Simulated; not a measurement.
# Cs3Ge: geometry relaxation (part 1 of 2)

- system: Cs3Ge (4 atoms in the cell)
- method: DFT PBE, scalar-relativistic, plane waves, PAW, no spin polarisation

The structure was made by swapping elements on the sites of another compound; it need not be a known phase. It belongs to a series of runs on one base structure; here: anti-BiF3 (D0_3) type (Fm-3m, No. 225). Figures and captions count atoms from 1; the log counts them from 0 in places.

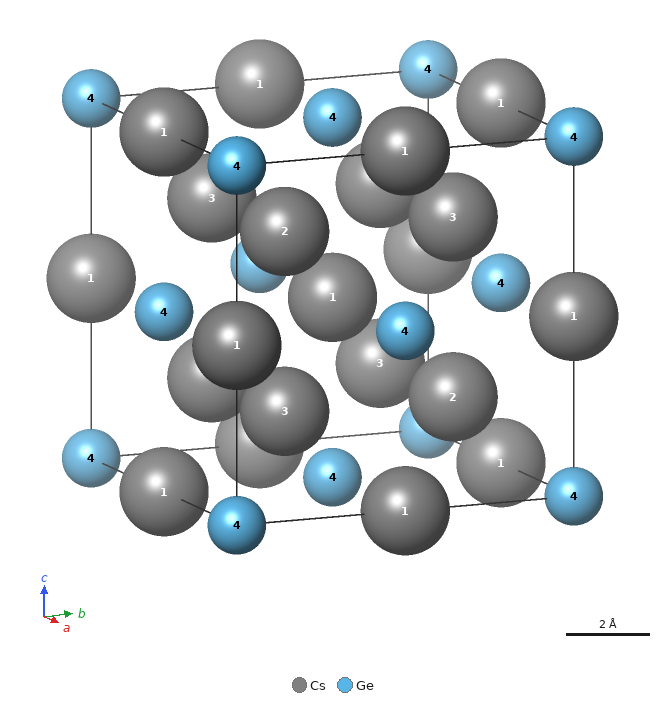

*The starting structure (spheres-only view of the cell 4 times as large as that of the calculation, set on its symmetry axes, seen slightly off an axis; atoms are numbered from 1 in the order of the input).*

Results in brief:

| quantity | value |
| --- | --- |
| outcome | converged |
| space group (tolerance 0.01 Å) | Fm-3m (225) |
| electrons treated | 41 |
| free energy | −21306.5147 eV |
| Fermi energy | 5.517 eV |
| gap on the k-point mesh | none (metallic) |
| pressure | 0.04 GPa |
| final volume | 203.34 Å³ |
| largest force (length of the vector) at the end | under 0.001 eV/Å |
| final cell | a = 6.601 Å, b = 6.601 Å, c = 6.601 Å, α = 60.00°, β = 60.00°, γ = 60.00° |
| hardware | 1 thread of Intel Xeon (Granite Rapids), 176 GiB of memory available, shared host |
| wall time | 38 s |
| peak memory | 0.58 GiB |

The input:
```yaml
crystal:
  lattice:
    - [0.0, 4.4485053664, 4.4485053664]
    - [4.4485053664, 0.0, 4.4485053664]
    - [4.4485053664, 4.4485053664, 0.0]
  atoms:
    - { symbol: Cs, position: [0.5, 0.5, 0.5] }
    - { symbol: Cs, position: [0.25, 0.25, 0.25] }
    - { symbol: Cs, position: [0.75, 0.75, 0.75] }
    - { symbol: Ge, position: [0.0, 0.0, 0.0] }
basis:
  ecutwfc: 420
kpoints:
  mp_grid: { grid: [10, 10, 10] }
hamiltonian:
  xc: pbe
scf:
  occupations: { method: gaussian, width: 0.1 }
output:
  forces: true
  stress: true
  eigenvalues: true
relax:
  adjacent_minimum: "off"
  f_tol: 0.01
  max_steps: 80
  cell: { stress_tol: 0.05 }
```

Launch command:
```bash
dft run input.yaml --threads 1 --pin off --max-ram 2560MiB --backend cpu --events-out ev --progress --plain --runs-dir out
```

Output:
```
Engine: dft, x86_64-unknown-linux-gnu
Pseudopotentials: kind: paw
Pseudopotential: Cs, paw, valence charge 9, recommended cutoff 420 eV (normal), Cs.paw
Pseudopotential: Ge, paw, valence charge 14, recommended cutoff 420 eV (normal), Ge.paw
Functional definition: PBE
  parameter kappa = 0.804
  parameter beta = 0.06672455060314922
  exchange = pbe_x(kappa = kappa, mu = beta*pi^2/3)
  correlation = pbe_c(beta = beta)
Crystal: 4 atoms, lattice volume = 176.065 Å³
Basis set: ecut = 420 eV, 3479 PW (Γ), exchange–correlation on 90×90×90 points (8 copies of the dense FFT grid, shifted against one another)
Bands: 25, of which v1, the nominal top of the filled ones, is band 21 counted from 1 (20 counted from 0)
Symmetry: 48 space group operations
Space group: Fm-3m (ITA 225), of the structure as read, at distance tolerance 5.6e-5 Å
k-points: 47 of 1000
Non-local potential: Cs, projectors of the file, l = 0: 3, l = 1: 2, l = 2: 2, l = 3: 2
Non-local potential: Ge, projectors of the file, l = 0: 2, l = 1: 2, l = 2: 3, l = 3: 1
PAW form: soft (Blöchl's): semilocal exchange-correlation on the pseudo side does not see the compensation charge
PAW one-centre angular grid: Cs, 194 points (default); XC on 64 Gauss nodes
PAW one-centre angular grid: Ge, 590 points (default); XC on 64 Gauss nodes
Initial density: superposition of atomic densities (neutral atoms: chi_scale 0, normalization atom), corrected by the library's trained network
Initial wavefunctions: pseudopotential atomic-orbital guess
Functional: x = pbe(κ = 0.804, μ = 0.2195149727645171), c = pbe(β = 0.06672455060314922)
SCF iter   1: F=—  HF=-21306.417748 eV  |F-HF|=—  |Δ(HF+E_count)|=         —  Δρ=2.31e-3  dr2=4.19e-2  ethr=1.77e-3  ⟨swp⟩=9.5  Hψ=5800  notcnv=0
preconditioner: auto → Kerker (q_TF=auto, 2.140 Å⁻¹)  [metal: Δε(μ)=0.004 eV  Ē_g=9.569 eV  σ=0.100 eV  W_gap=0.02  n_scr=26 (ndim 8)  ℏωp=14.0 eV  f_vac=0.000  D(μ)=6.83/eV (n_scr^D=58)]
SCF iter   2: F=—  HF=-21306.410919 eV  |F-HF|=—  |Δ(HF+E_count)|=   6.83e-3  Δρ=1.32e-3  dr2=1.47e-2  ethr=1.02e-4  ⟨swp⟩=1.4  Hψ=1575  notcnv=0
SCF iter   3: F=—  HF=-21306.406903 eV  |F-HF|=—  |Δ(HF+E_count)|=   4.02e-3  Δρ=5.31e-4  dr2=9.14e-4  ethr=3.59e-5  ⟨swp⟩=3.0  Hψ=2138  notcnv=0
SCF iter   4: F=—  HF=-21306.406516 eV  |F-HF|=—  |Δ(HF+E_count)|=   3.87e-4  Δρ=2.87e-4  dr2=4.03e-4  ethr=2.23e-6  ⟨swp⟩=2.0  Hψ=2098  notcnv=0
SCF iter   5: F=—  HF=-21306.406396 eV  |F-HF|=—  |Δ(HF+E_count)|=   1.19e-4  Δρ=7.42e-5  dr2=3.26e-5  ethr=9.82e-7  ⟨swp⟩=2.1  Hψ=1743  notcnv=0
SCF iter   6: F=—  HF=-21306.406428 eV  |F-HF|=—  |Δ(HF+E_count)|=   3.18e-5  Δρ=2.32e-5  dr2=1.46e-6  ethr=7.95e-8  ⟨swp⟩=2.1  Hψ=1781  notcnv=0
SCF iter   7: F=—  HF=-21306.406429 eV  |F-HF|=—  |Δ(HF+E_count)|=   8.32e-7  Δρ=6.26e-6  dr2=1.17e-7  ethr=3.56e-9  ⟨swp⟩=2.0  Hψ=2126  notcnv=0
SCF iter   8: F=-21306.406429 eV  HF=-21306.406429 eV  |F-HF|=2.42e-9  |Δ(HF+E_count)|=   5.96e-8  Δρ=1.47e-6  dr2=6.83e-9  ethr=2.44e-10  ⟨swp⟩=6.1  Hψ=5508  notcnv=0
SCF 1 converged in 8 iterations: F = -21306.406429 eV  dr2 = 6.83e-9
  greatest PAW one-centre occupation: 0.998 electrons in one spin orbital (limit 2), on the Ge atom at site 3 (counted from 0), in its partial waves of l = 2
relax step   1: F+E_penalty+E_count = -21306.40642911 eV  Δ(F+E_penalty+E_count) = +0.000e0 eV  max|allowed force component| = 3.469e-18 eV/Å  Δτ_max = 0.0000 Å  P = +1.414 GPa  Ω = 176.065 Å³  (8 SCF iters, dr2 threshold 1.00e-7 eV, accepted)
Crystal: 4 atoms, lattice volume = 183.518 Å³
Basis set: ecut = 420 eV, 3647 PW (Γ), exchange–correlation on 90×90×90 points (8 copies of the dense FFT grid, shifted against one another)
Initial density: handed on by an earlier stage of this run
Initial wavefunctions: those handed on with the density
iter 1 solved again at ethr=7.84e-6 eV; its pass at ethr=3.10e-3 eV (dr2=3.21e-3 eV) is discarded
SCF iter   1: F=—  HF=-21306.461210 eV  |F-HF|=—  |Δ(HF+E_count)|=         —  Δρ=1.01e-3  dr2=3.46e-3  ethr=7.84e-6  ⟨swp⟩=2.2  Hψ=7650  notcnv=0
preconditioner: auto → Kerker (q_TF=auto, 2.125 Å⁻¹)  [metal: Δε(μ)=0.004 eV  Ē_g=9.549 eV  σ=0.100 eV  W_gap=0.02  n_scr=26 (ndim 8)  ℏωp=13.7 eV  f_vac=0.000  D(μ)=7.25/eV (n_scr^D=58)]
SCF iter   2: F=—  HF=-21306.460415 eV  |F-HF|=—  |Δ(HF+E_count)|=   7.96e-4  Δρ=5.35e-4  dr2=7.96e-4  ethr=7.84e-6  ⟨swp⟩=2.0  Hψ=2096  notcnv=0
SCF iter   3: F=—  HF=-21306.460205 eV  |F-HF|=—  |Δ(HF+E_count)|=   2.10e-4  Δρ=1.95e-4  dr2=1.05e-4  ethr=1.94e-6  ⟨swp⟩=2.0  Hψ=2098  notcnv=0
SCF iter   4: F=—  HF=-21306.460220 eV  |F-HF|=—  |Δ(HF+E_count)|=   1.44e-5  Δρ=7.09e-5  dr2=2.99e-5  ethr=2.57e-7  ⟨swp⟩=2.0  Hψ=2098  notcnv=0
SCF iter   5: F=—  HF=-21306.460217 eV  |F-HF|=—  |Δ(HF+E_count)|=   2.43e-6  Δρ=1.86e-5  dr2=1.10e-6  ethr=7.30e-8  ⟨swp⟩=2.8  Hψ=2004  notcnv=0
SCF iter   6: F=-21306.460217 eV  HF=-21306.460217 eV  |F-HF|=1.23e-8  |Δ(HF+E_count)|=   3.15e-7  Δρ=4.14e-6  dr2=5.57e-8  ethr=9.76e-10  ⟨swp⟩=6.0  Hψ=5419  notcnv=0
SCF 2 converged in 6 iterations: F = -21306.460217 eV  dr2 = 5.57e-8
relax step   2: F+E_penalty+E_count = -21306.46021743 eV  Δ(F+E_penalty+E_count) = -5.379e-2 eV  max|allowed force component| = 6.245e-17 eV/Å  Δτ_max = 0.0000 Å  P = +0.924 GPa  Ω = 183.518 Å³  energy of the carried Pulay correction = -1.653e-4 eV  (6 SCF iters, dr2 threshold 4.00e-7 eV, accepted)
Crystal: 4 atoms, lattice volume = 199.414 Å³
Basis set: ecut = 420 eV, 3839 PW (Γ), exchange–correlation on 90×90×90 points (8 copies of the dense FFT grid, shifted against one another)
iter 1 solved again at ethr=3.51e-5 eV; its pass at ethr=3.10e-3 eV (dr2=1.44e-2 eV) is discarded
SCF iter   1: F=—  HF=-21306.515762 eV  |F-HF|=—  |Δ(HF+E_count)|=         —  Δρ=1.98e-3  dr2=1.55e-2  ethr=3.51e-5  ⟨swp⟩=2.1  Hψ=7016  notcnv=0
preconditioner: auto → Kerker (q_TF=auto, 2.096 Å⁻¹)  [metal: Δε(μ)=0.008 eV  Ē_g=9.507 eV  σ=0.100 eV  W_gap=0.04  n_scr=26 (ndim 8)  ℏωp=13.1 eV  f_vac=0.000  D(μ)=7.86/eV (n_scr^D=58)]
SCF iter   2: F=—  HF=-21306.512265 eV  |F-HF|=—  |Δ(HF+E_count)|=   3.50e-3  Δρ=1.04e-3  dr2=3.35e-3  ethr=3.51e-5  ⟨swp⟩=2.0  Hψ=2098  notcnv=0
SCF iter   3: F=—  HF=-21306.511408 eV  |F-HF|=—  |Δ(HF+E_count)|=   8.58e-4  Δρ=3.78e-4  dr2=4.51e-4  ethr=8.17e-6  ⟨swp⟩=2.0  Hψ=2101  notcnv=0
SCF iter   4: F=—  HF=-21306.511296 eV  |F-HF|=—  |Δ(HF+E_count)|=   1.11e-4  Δρ=1.46e-4  dr2=1.52e-4  ethr=1.10e-6  ⟨swp⟩=2.0  Hψ=2097  notcnv=0
SCF iter   5: F=—  HF=-21306.511330 eV  |F-HF|=—  |Δ(HF+E_count)|=   3.38e-5  Δρ=4.07e-5  dr2=6.87e-6  ethr=3.71e-7  ⟨swp⟩=2.1  Hψ=1359  notcnv=0
SCF iter   6: F=-21306.511332 eV  HF=-21306.511332 eV  |F-HF|=1.36e-7  |Δ(HF+E_count)|=   1.62e-6  Δρ=9.97e-6  dr2=2.56e-7  ethr=9.76e-10  ⟨swp⟩=4.6  Hψ=5991  notcnv=0
SCF 3 converged in 6 iterations: F = -21306.511332 eV  dr2 = 2.56e-7
relax step   3: F+E_penalty+E_count = -21306.51133183 eV  Δ(F+E_penalty+E_count) = -5.111e-2 eV  max|allowed force component| = 5.089e-17 eV/Å  Δτ_max = 0.0000 Å  P = +0.168 GPa  Ω = 199.414 Å³  energy of the carried Pulay correction = -4.961e-4 eV  (6 SCF iters, dr2 threshold 4.00e-7 eV, accepted)
Crystal: 4 atoms, lattice volume = 203.337 Å³
Basis set: ecut = 420 eV, 3943 PW (Γ), exchange–correlation on 90×90×90 points (8 copies of the dense FFT grid, shifted against one another)
iter 1 solved again at ethr=1.92e-6 eV; its pass at ethr=3.10e-3 eV (dr2=7.89e-4 eV) is discarded
SCF iter   1: F=—  HF=-21306.513800 eV  |F-HF|=—  |Δ(HF+E_count)|=         —  Δρ=4.54e-4  dr2=8.52e-4  ethr=1.92e-6  ⟨swp⟩=2.6  Hψ=7366  notcnv=0
preconditioner: auto → Kerker (q_TF=auto, 2.089 Å⁻¹)  [metal: Δε(μ)=0.012 eV  Ē_g=9.474 eV  σ=0.100 eV  W_gap=0.07  n_scr=26 (ndim 8)  ℏωp=13.0 eV  f_vac=0.000  D(μ)=7.93/eV (n_scr^D=58)]
SCF iter   2: F=—  HF=-21306.513612 eV  |F-HF|=—  |Δ(HF+E_count)|=   1.89e-4  Δρ=2.34e-4  dr2=1.77e-4  ethr=1.92e-6  ⟨swp⟩=2.0  Hψ=2097  notcnv=0
SCF iter   3: F=—  HF=-21306.513570 eV  |F-HF|=—  |Δ(HF+E_count)|=   4.20e-5  Δρ=8.50e-5  dr2=2.37e-5  ethr=4.33e-7  ⟨swp⟩=2.0  Hψ=2102  notcnv=0
SCF iter   4: F=—  HF=-21306.513611 eV  |F-HF|=—  |Δ(HF+E_count)|=   4.09e-5  Δρ=3.39e-5  dr2=8.72e-6  ethr=5.78e-8  ⟨swp⟩=2.0  Hψ=2098  notcnv=0
SCF iter   5: F=—  HF=-21306.513610 eV  |F-HF|=—  |Δ(HF+E_count)|=   5.66e-7  Δρ=9.48e-6  dr2=4.32e-7  ethr=2.13e-8  ⟨swp⟩=2.1  Hψ=1344  notcnv=0
SCF iter   6: F=-21306.513610 eV  HF=-21306.513610 eV  |F-HF|=7.51e-9  |Δ(HF+E_count)|=   9.59e-8  Δρ=2.15e-6  dr2=1.27e-8  ethr=1.73e-10  ⟨swp⟩=5.8  Hψ=5153  notcnv=0
SCF 4 converged in 6 iterations: F = -21306.513610 eV  dr2 = 1.27e-8
relax step   4: F+E_penalty+E_count = -21306.51361041 eV  Δ(F+E_penalty+E_count) = -2.279e-3 eV  max|allowed force component| = 4.510e-17 eV/Å  Δτ_max = 0.0000 Å  P = +0.026 GPa  Ω = 203.337 Å³  energy of the carried Pulay correction = -5.735e-4 eV  (6 SCF iters, dr2 threshold 7.08e-8 eV, accepted)
Initial wavefunctions: pseudopotential atomic-orbital guess (no wavefunctions were taken with the density)
iter 1 solved again at ethr=7.03e-6 eV; its pass at ethr=3.10e-3 eV (dr2=2.88e-3 eV) is discarded
SCF iter   1: F=—  HF=-21306.461072 eV  |F-HF|=—  |Δ(HF+E_count)|=         —  Δρ=1.04e-3  dr2=3.20e-4  ethr=7.03e-6  ⟨swp⟩=2.7  Hψ=8199  notcnv=0
preconditioner: auto → Kerker (q_TF=auto, 2.089 Å⁻¹)  [metal: Δε(μ)=0.012 eV  Ē_g=9.480 eV  σ=0.100 eV  W_gap=0.07  n_scr=26 (ndim 8)  ℏωp=13.0 eV  f_vac=0.000  D(μ)=7.94/eV (n_scr^D=58)]
SCF iter   2: F=—  HF=-21306.502103 eV  |F-HF|=—  |Δ(HF+E_count)|=   4.10e-2  Δρ=5.20e-4  dr2=2.00e-5  ethr=7.81e-7  ⟨swp⟩=2.0  Hψ=1835  notcnv=0
SCF iter   3: F=—  HF=-21306.511741 eV  |F-HF|=—  |Δ(HF+E_count)|=   9.64e-3  Δρ=2.63e-4  dr2=2.20e-5  ethr=4.89e-8  ⟨swp⟩=2.0  Hψ=2122  notcnv=0
SCF iter   4: F=—  HF=-21306.514550 eV  |F-HF|=—  |Δ(HF+E_count)|=   2.81e-3  Δρ=7.22e-5  dr2=4.38e-6  ethr=4.89e-8  ⟨swp⟩=2.0  Hψ=1348  notcnv=0
SCF iter   5: F=—  HF=-21306.514754 eV  |F-HF|=—  |Δ(HF+E_count)|=   2.04e-4  Δρ=1.21e-5  dr2=3.40e-7  ethr=1.07e-8  ⟨swp⟩=2.0  Hψ=1350  notcnv=0
SCF iter   6: F=—  HF=-21306.514715 eV  |F-HF|=—  |Δ(HF+E_count)|=   3.87e-5  Δρ=2.02e-6  dr2=1.26e-8  ethr=8.30e-10  ⟨swp⟩=3.0  Hψ=1812  notcnv=0
SCF iter   7: F=—  HF=-21306.514715 eV  |F-HF|=—  |Δ(HF+E_count)|=   2.75e-8  Δρ=5.63e-7  dr2=2.00e-9  ethr=3.07e-11  ⟨swp⟩=2.0  Hψ=2090  notcnv=0
SCF iter   8: F=—  HF=-21306.514715 eV  |F-HF|=—  |Δ(HF+E_count)|=  6.98e-10  Δρ=1.83e-7  dr2=1.69e-10  ethr=4.89e-12  ⟨swp⟩=2.5  Hψ=1758  notcnv=0
SCF iter   9: F=-21306.514715 eV  HF=-21306.514715 eV  |F-HF|=1.09e-11  |Δ(HF+E_count)|=  5.46e-11  Δρ=6.42e-8  dr2=2.10e-11  ethr=1.00e-12  ⟨swp⟩=5.0  Hψ=4482  notcnv=0
SCF 5 converged in 9 iterations: F = -21306.514715 eV  dr2 = 2.10e-11
relax step   5: F+E_penalty+E_count = -21306.51471536 eV  Δ(F+E_penalty+E_count) = -1.105e-3 eV  max|allowed force component| = 5.262e-17 eV/Å  Δτ_max = 0.0000 Å  P = +0.039 GPa  Ω = 203.337 Å³  stress off target by 3.87e-2 GPa  SCF on the basis re-selected at this cell (its energy is not comparable with the rows above)  (9 SCF iters)
```
